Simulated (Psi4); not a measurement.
# BHLYP/6-31G(d) (spherical functions) run of C2H5AlO (SMILES [CH3][Al]1[CH2][O]1)

Aim: the vertical ionisation energy of C2H5AlO at BHLYP/6-31G* (spherical functions), from 2 runs. 

The results are computed with Psi4 1.11.

1 further run of the same task is left out (set aside as unsound or not needed).

## (1) Starting point

C2H5AlO has 9 atoms, charge 0, and is taken as a singlet. SMILES: `[CH3][Al]1[CH2][O]1`. Geometry: relaxed at PBE0-D4/def2-TZVP.

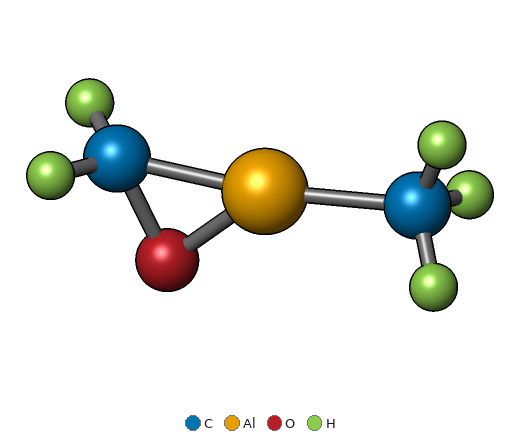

The structure, seen from a chosen angle (carbon blue, aluminium amber, oxygen red, hydrogen green).

## (2) Energy and gradient at BHLYP/6-31G(d) (spherical functions)

The input, c2h5alo.json:

```json
{
 "schema_name": "qcschema_input",
 "schema_version": 1,
 "molecule": {
  "schema_name": "qcschema_molecule",
  "schema_version": 2,
  "symbols": ["C", "Al", "C", "O", "H", "H", "H", "H", "H"],
  "geometry": [-1.26781726, 2.49481643, -2.0437388, 0.09694295, -0.14494199, 0.08352589, 1.28255712, -2.41922738, 2.54980746, 1.49156083, -3.0415142, -0.18500419, 0.07502213, 2.97631865, -3.53775628, -1.70113146, 4.20653035, -0.97793327, -3.00693221, 1.84588448, -2.95194118, 0.07275446, -3.74260259, 3.56723601, 3.12409523, -2.26275806, 3.46349004],
  "molecular_charge": 0,
  "molecular_multiplicity": 1,
  "fix_symmetry": "c1"
 },
 "driver": "gradient",
 "model": {
  "method": "bhhlyp",
  "basis": "6-31G*"
 },
 "keywords": {
  "puream": true,
  "e_convergence": 1e-09,
  "d_convergence": 1e-08,
  "scf_type": "pk",
  "dft_radial_points": 99,
  "dft_spherical_points": 590,
  "scf_properties": ["WIBERG_LOWDIN_INDICES", "MULLIKEN_CHARGES", "LOWDIN_CHARGES"]
 }
}
```

Command:

```
$ psi4 --qcschema c2h5alo.json -n 1 --memory 2200MB
```

stdout:

```text
Psi4 1.11 release

gradient() will perform analytic gradient computation.

   => Loading Basis Set <=

    Name: 6-31G*
    Role: ORBITAL
    Keyword: BASIS

         ---------------------------------------------------------
                                   SCF
                              RKS Reference
                        1 Threads,   2098 MiB Core
         ---------------------------------------------------------

  ==> Geometry <==

    Molecular point group: c1
    Full point group: C1

    Geometry (in Bohr), charge = 0, multiplicity = 1:

       Center              X                  Y                   Z               Mass
    ------------   -----------------  -----------------  -----------------  -----------------
         C           -1.617776350520     3.169745654361    -2.112154986586    12.000000000000
         AL          -0.253016140520     0.529987234361     0.015109703414    26.981538530000
         C            0.932598029480    -1.744298155639     2.481391273414    12.000000000000
         O            1.141601739480    -2.366584975639    -0.253420376586    15.994914619570
         H           -0.274936960520     3.651247874361    -3.606172466586     1.007825032230
         H           -2.051090550520     4.881459574361    -1.046349456586     1.007825032230
         H           -3.356891300520     2.520813704361    -3.020357366586     1.007825032230
         H           -0.277204630520    -3.067673365639     3.498819823414     1.007825032230
         H            2.774136139480    -1.587828835639     3.395073853414     1.007825032230

  Running in c1 symmetry.

  Rotational constants: A =      0.76194  B =      0.11891  C =      0.10703 [cm^-1]
  Rotational constants: A =  22842.26482  B =   3564.92729  C =   3208.68645 [MHz]
  Nuclear repulsion =  145.500629799739670

  Charge       = 0
  Multiplicity = 1
  Electrons    = 38
  Nalpha       = 19
  Nbeta        = 19

  ==> Algorithm <==

  SCF Algorithm Type is PK.
  DIIS enabled.
  MOM disabled.
  Fractional occupation disabled.
  Guess Type is SAD.
  Energy threshold   = 1.00e-09
  Density threshold  = 1.00e-08
  Integral threshold = 1.00e-12

  ==> Primary Basis <==

  Basis Set: 6-31G*
    Blend: 6-31G*
    Number of shells: 36
    Number of basis functions: 70
    Number of Cartesian functions: 74
    Spherical Harmonics?: true
    Max angular momentum: 2

  ==> DFT Potential <==

   => LibXC <=

    Version 7.1.2

   => Composite Functional: BHANDHLYP <=

    BHandHLYP Hyb-GGA Exchange-Correlation Functional

    Defined through Gaussian implementation.

    Deriv               =              1
    GGA                 =           TRUE
    Meta                =          FALSE

    Exchange Hybrid     =           TRUE
    MP2 Hybrid          =          FALSE

   => Exchange Functionals <=

    0.5000         Becke 88

   => Exact (HF) Exchange <=

    0.5000               HF

   => Correlation Functionals <=

    1.0000   Lee, Yang & Parr

   => LibXC Density Thresholds  <==

    XC_HYB_GGA_XC_BHANDHLYP:  1.00E-15

   => Molecular Quadrature <=

    Radial Scheme          =       TREUTLER
    Pruning Scheme         =           NONE
    Nuclear Scheme         =       TREUTLER

    Blocking Scheme        =         OCTREE
    BS radius alpha        =              1
    Pruning alpha          =              1
    Radial Points          =             99
    Spherical Points       =            590
    Total Points           =         500449
    Total Blocks           =           3564
    Max Points             =            256
    Max Functions          =             69
    Weights Tolerance      =       1.00E-15

  ==> Integral Setup <==

  Using in-core PK algorithm.
   Calculation information:
      Number of atoms:                   9
      Number of AO shells:              36
      Number of primitives:             92
      Number of atomic orbitals:        74
      Number of basis functions:        70

      Integral cutoff                 1.00e-12
      Number of threads:                 1

  Performing in-core PK
  Using 6177710 doubles for integral storage.
  We computed 199546 shell quartets total.
  Whereas there are 222111 unique shell quartets.

  ==> DiskJK: Disk-Based J/K Matrices <==

    J tasked:                  Yes
    K tasked:                  Yes
    wK tasked:                  No
    Memory [MiB]:              787
    Schwarz Cutoff:          1E-12

  Cached 100.0% of DFT collocation blocks in 0.768 [GiB].

  Minimum eigenvalue in the overlap matrix is 1.5708993090E-02.
  Reciprocal condition number of the overlap matrix is 3.2053718689E-03.
    Using symmetric orthogonalization.

  ==> Pre-Iterations <==

  SCF Guess: Superposition of Atomic Densities via on-the-fly atomic UHF (no occupation information).

   -------------------------
    Irrep   Nso     Nmo
   -------------------------
     A         70      70
   -------------------------
    Total      70      70
   -------------------------

  ==> Iterations <==

                        Total Energy        Delta E     RMS |[F,P]|

   @RKS iter SAD:  -395.84115934378792   -3.95841e+02   0.00000e+00
   @RKS iter   1:  -396.41579925078526   -5.74640e-01   1.13556e-02 ADIIS/DIIS
   @RKS iter   2:  -396.22420591143447    1.91593e-01   1.50239e-02 ADIIS/DIIS
   @RKS iter   3:  -396.71832931294057   -4.94123e-01   2.87748e-03 ADIIS/DIIS
   @RKS iter   4:  -396.73578751353887   -1.74582e-02   5.59999e-04 ADIIS/DIIS
   @RKS iter   5:  -396.73658637278396   -7.98859e-04   1.29175e-04 ADIIS/DIIS
   @RKS iter   6:  -396.73663361008403   -4.72373e-05   5.05509e-05 DIIS
   @RKS iter   7:  -396.73664300278290   -9.39270e-06   1.64895e-05 DIIS
   @RKS iter   8:  -396.73664430168992   -1.29891e-06   3.58817e-06 DIIS
   @RKS iter   9:  -396.73664438760522   -8.59153e-08   6.82994e-07 DIIS
   @RKS iter  10:  -396.73664439059291   -2.98769e-09   1.27081e-07 DIIS
   @RKS iter  11:  -396.73664439068938   -9.64633e-11   1.42483e-08 DIIS
   @RKS iter  12:  -396.73664439068989   -5.11591e-13   2.99485e-09 DIIS
  Energy and wave function converged.

  ==> Post-Iterations <==

   Electrons on quadrature grid:
      Ntotal   =   37.9999994560 ; deviation = -5.440e-07

    Orbital Energies [Eh]
    ---------------------

    Doubly Occupied:

       1A    -56.965798     2A    -19.643448     3A    -10.595600
       4A    -10.583186     5A     -4.424294     6A     -2.889883
       7A     -2.885977     8A     -2.883818     9A     -1.075755
      10A     -0.802571    11A     -0.704559    12A     -0.488706
      13A     -0.483627    14A     -0.481561    15A     -0.480858
      16A     -0.436132    17A     -0.379383    18A     -0.318238
      19A     -0.263890

    Virtual:

      20A      0.014865    21A      0.015375    22A      0.061811
      23A      0.121960    24A      0.168861    25A      0.173302
      26A      0.192861    27A      0.217585    28A      0.248529
      29A      0.269508    30A      0.308408    31A      0.325072
      32A      0.334015    33A      0.497114    34A      0.503404
      35A      0.532113    36A      0.574174    37A      0.577906
      38A      0.651163    39A      0.672852    40A      0.743100
      41A      0.753791    42A      0.872656    43A      0.890980
      44A      0.972785    45A      0.989645    46A      0.998789
      47A      1.009421    48A      1.023025    49A      1.073104
      50A      1.145587    51A      1.156600    52A      1.211485
      53A      1.307907    54A      1.333548    55A      1.659137
      56A      1.740681    57A      1.824390    58A      1.847427
      59A      1.921481    60A      2.067520    61A      2.096536
      62A      2.216090    63A      2.265745    64A      2.321620
      65A      2.363922    66A      2.365907    67A      2.412015
      68A      2.500372    69A      2.677698    70A      2.959585

    Final Occupation by Irrep:
              A
    DOCC [    19 ]
    NA   [    19 ]
    NB   [    19 ]

  @RKS Final Energy:  -396.73664439068989

   => Energetics <=

    Nuclear Repulsion Energy =            145.5006297997396700
    One-Electron Energy =                -836.0583580300074118
    Two-Electron Energy =                 314.4920321122535825
    DFT Exchange-Correlation Energy =     -20.6709482726757656
    Empirical Dispersion Energy =           0.0000000000000000
    VV10 Nonlocal Energy =                  0.0000000000000000
    Total Energy =                       -396.7366443906898894

Computation Completed

Properties will be evaluated at   0.000000,   0.000000,   0.000000 [a0]

Properties computed using the SCF density matrix

 Multipole Moments:

 ------------------------------------------------------------------------------------
     Multipole            Electronic (a.u.)      Nuclear  (a.u.)        Total (a.u.)
 ------------------------------------------------------------------------------------

 L = 1.  Multiply by 2.5417464519 to convert [e a0] to [Debye]
 Dipole X            :          0.8664079           -1.4534531           -0.5870453
 Dipole Y            :         -1.7035193            2.9078582            1.2043389
 Dipole Z            :          0.3503536           -0.3945048           -0.0441512
 Magnitude           :                                                    1.3405236

 ------------------------------------------------------------------------------------
  Mulliken Charges: (a.u.)
   Center  Symbol    Alpha    Beta     Spin     Total
       1     C     3.38555  3.38555  0.00000 -0.77111
       2    AL     6.14054  6.14054  0.00000  0.71892
       3     C     3.09850  3.09850  0.00000 -0.19701
       4     O     4.32197  4.32197  0.00000 -0.64393
       5     H     0.40079  0.40079  0.00000  0.19843
       6     H     0.40221  0.40221  0.00000  0.19557
       7     H     0.40183  0.40183  0.00000  0.19633
       8     H     0.42430  0.42430  0.00000  0.15140
       9     H     0.42430  0.42430  0.00000  0.15139

   Total alpha = 19.00000, Total beta = 19.00000, Total charge =  0.00000

  Lowdin Charges: (a.u.)
   Center  Symbol    Alpha    Beta     Spin     Total
       1     C     3.30984  3.30984  0.00000 -0.61967
       2    AL     6.23607  6.23607  0.00000  0.52786
       3     C     3.12770  3.12770  0.00000 -0.25540
       4     O     4.20119  4.20119  0.00000 -0.40238
       5     H     0.41709  0.41709  0.00000  0.16583
       6     H     0.41919  0.41919  0.00000  0.16163
       7     H     0.41721  0.41721  0.00000  0.16558
       8     H     0.43586  0.43586  0.00000  0.12828
       9     H     0.43586  0.43586  0.00000  0.12828

  Total alpha = 19.00000, Total beta = 19.00000, Total charge =  0.00000

  Wiberg Bond Indices using Orthogonal Lowdin Orbitals:

  Irrep: 1 Size: 9 x 9

                 1                   2                   3                   4                   5

    1     0.00000000000000     1.06773437924663     0.03345457615071     0.01204624629389     0.92650145439388
    2     1.06773437924663     0.00000000000000     1.06327925338957     1.28257801086877     0.04555921132101
    3     0.03345457615071     1.06327925338957     0.00000000000000     1.08772548463028     0.00271898285623
    4     0.01204624629389     1.28257801086877     1.08772548463028     0.00000000000000     0.00163861406566
    5     0.92650145439388     0.04555921132101     0.00271898285623     0.00163861406566     0.00000000000000
    6     0.93188259039605     0.04301247801540     0.00071308083921     0.00245368777436     0.00628757399691
    7     0.92584783068113     0.04726957798860     0.00162751042627     0.00177661911971     0.00649460966667
    8     0.00066074808632     0.02998244077345     0.92962395895087     0.03354491226227     0.00011440063668
    9     0.00066405494621     0.03002445959605     0.92957980176608     0.03353425989777     0.00002712488830

                 6                   7                   8                   9

    1     0.93188259039605     0.92584783068113     0.00066074808632     0.00066405494621
    2     0.04301247801540     0.04726957798860     0.02998244077345     0.03002445959605
    3     0.00071308083921     0.00162751042627     0.92962395895087     0.92957980176608
    4     0.00245368777436     0.00177661911971     0.03354491226227     0.03353425989777
    5     0.00628757399691     0.00649460966667     0.00011440063668     0.00002712488830
    6     0.00000000000000     0.00628519443221     0.00019497483790     0.00018584143240
    7     0.00628519443221     0.00000000000000     0.00002093477026     0.00012245283717
    8     0.00019497483790     0.00002093477026     0.00000000000000     0.00710241236755
    9     0.00018584143240     0.00012245283717     0.00710241236755     0.00000000000000

  Atomic Valences:

 #  #
 Irrep: 1
      1:    3.898791880194813
      2:    3.609439811199485
      3:    4.048722649009214
      4:    2.455297834912716
      5:    0.989341971825333
      6:    0.991015421724431
      7:    0.989444729922009
      8:    1.001244782685308
      9:    1.001240407731537

	total time  =         20 seconds =       0.33 minutes

         ------------------------------------------------------------
                                   SCF GRAD
         ------------------------------------------------------------

  ==> Geometry <==

    Molecular point group: c1
    Full point group: C1

    Geometry (in Bohr), charge = 0, multiplicity = 1:

       Center              X                  Y                   Z               Mass
    ------------   -----------------  -----------------  -----------------  -----------------
         C           -1.617776350520     3.169745654361    -2.112154986586    12.000000000000
         AL          -0.253016140520     0.529987234361     0.015109703414    26.981538530000
         C            0.932598029480    -1.744298155639     2.481391273414    12.000000000000
         O            1.141601739480    -2.366584975639    -0.253420376586    15.994914619570
         H           -0.274936960520     3.651247874361    -3.606172466586     1.007825032230
         H           -2.051090550520     4.881459574361    -1.046349456586     1.007825032230
         H           -3.356891300520     2.520813704361    -3.020357366586     1.007825032230
         H           -0.277204630520    -3.067673365639     3.498819823414     1.007825032230
         H            2.774136139480    -1.587828835639     3.395073853414     1.007825032230

  Nuclear repulsion =  145.500629799739670

  ==> Basis Set <==

  Basis Set: 6-31G*
    Blend: 6-31G*
    Number of shells: 36
    Number of basis functions: 70
    Number of Cartesian functions: 74
    Spherical Harmonics?: true
    Max angular momentum: 2

  ==> DirectJKGrad: Integral-Direct SCF Gradients <==

    Gradient:                    1
    J tasked:                  Yes
    K tasked:                  Yes
    wK tasked:                  No
    Integrals threads:           1
    Schwarz Cutoff:          1E-12

  ==> DFT Potential <==

   => LibXC <=

    Version 7.1.2

   => Composite Functional: BHANDHLYP <=

    BHandHLYP Hyb-GGA Exchange-Correlation Functional

    Defined through Gaussian implementation.

    Deriv               =              1
    GGA                 =           TRUE
    Meta                =          FALSE

    Exchange Hybrid     =           TRUE
    MP2 Hybrid          =          FALSE

   => Exchange Functionals <=

    0.5000         Becke 88

   => Exact (HF) Exchange <=

    0.5000               HF

   => Correlation Functionals <=

    1.0000   Lee, Yang & Parr

   => LibXC Density Thresholds  <==

    XC_HYB_GGA_XC_BHANDHLYP:  1.00E-15

   => Molecular Quadrature <=

    Radial Scheme          =       TREUTLER
    Pruning Scheme         =           NONE
    Nuclear Scheme         =       TREUTLER

    Blocking Scheme        =         OCTREE
    BS radius alpha        =              1
    Pruning alpha          =              1
    Radial Points          =             99
    Spherical Points       =            590
    Total Points           =         500449
    Total Blocks           =           3564
    Max Points             =            256
    Max Functions          =             69
    Weights Tolerance      =       1.00E-15

  -Total Gradient:
     Atom            X                  Y                   Z
    ------   -----------------  -----------------  -----------------
       1        0.001475383847    -0.002593611188     0.002221196316
       2        0.000011465640    -0.000124455965     0.001243006932
       3       -0.001607291906     0.003089310616    -0.002643242683
       4        0.000094186005    -0.000504550478    -0.004515753200
       5        0.002761749889     0.000297343687    -0.002271368641
       6       -0.000570132631     0.002507015711     0.002231574634
       7       -0.002826737222    -0.001728539563    -0.001121224466
       8       -0.003383900137    -0.002273661145     0.002554397827
       9        0.004053830467     0.001311876126     0.002310025967

	total time  =          8 seconds =       0.13 minutes

    Psi4 run time: 0:00:28.70
```

Run time: 31 s. Hardware: 1 thread of AMD EPYC 7R43 (Zen 3), shared host; peak memory 1.1 GiB.

(Continued in part 2 of 2.)
